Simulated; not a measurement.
# CO on Be(0001): the work function

The potential energy of an electron, averaged over planes parallel to the surface, for a clean slab of Be(0001) and one with CO on its upper face (PBE). Zero is each slab's Fermi level.

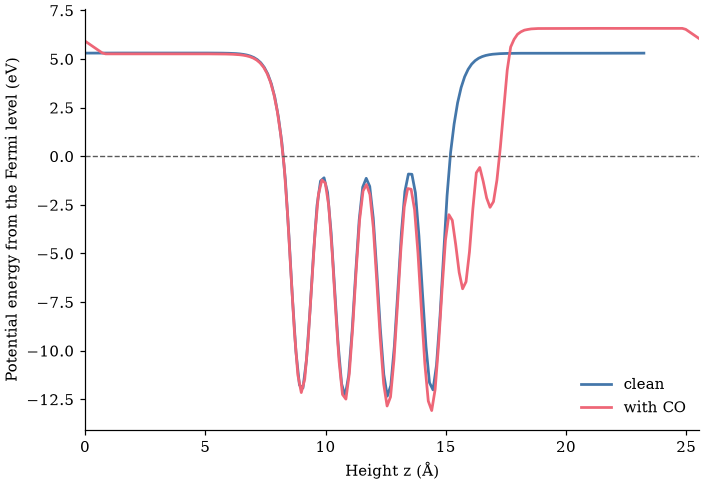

The layer holds 0.5 CO for each atom of the metal's top layer. CO raises the work function of the covered face from 5.30 to 6.58 eV; the bare lower face of the same slab stays at 5.26 eV. A rise means that the layer carries a dipole with its negative end outwards. The slopes at the cell's edges are the counter-step of the dipole correction.

Unless a measurement is named, the values are calculated.

What the underlying runs cost (PBE, cutoff 420 eV), all on 4 threads of Arm Neoverse N1, shared host:

| run | formula | atoms | k-mesh | wall time |
| --- | --- | --- | --- | --- |
| relaxation of atoms | Be | 4 | 15×15×1 | 8.4 s |
| relaxation of atoms and DOS | Be8CO | 20 | 8×8×1 | 6 min |
